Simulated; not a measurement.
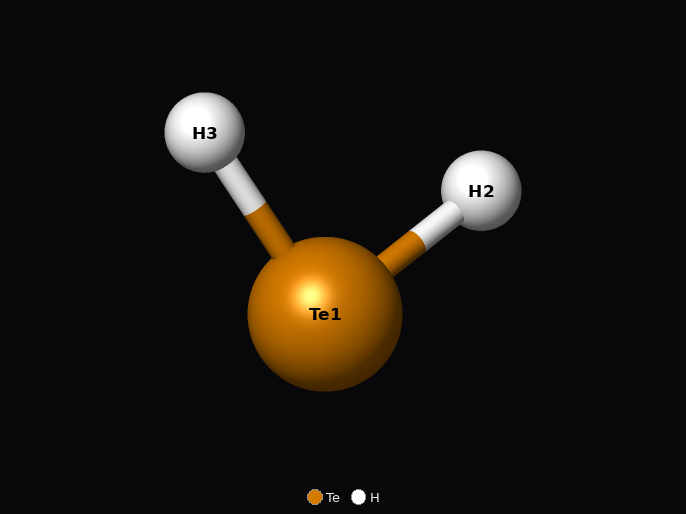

Atoms carry their numbers in the input. The geometry was computed by an optimisation with PBE0-D4/def2-TZVP. No frequency run is at hand to confirm it as a minimum.

### How are the neighbours of atom 1 arranged?

Te1 has 2 neighbours (H2 at 1.66, H3 at 1.66 Å); the arrangement is bent.

The PBE0-D4/def2-TZVP relaxation behind this (3 atoms in its input) took 2 s of wall time on 2 threads (processor not recorded). The program was a development build.
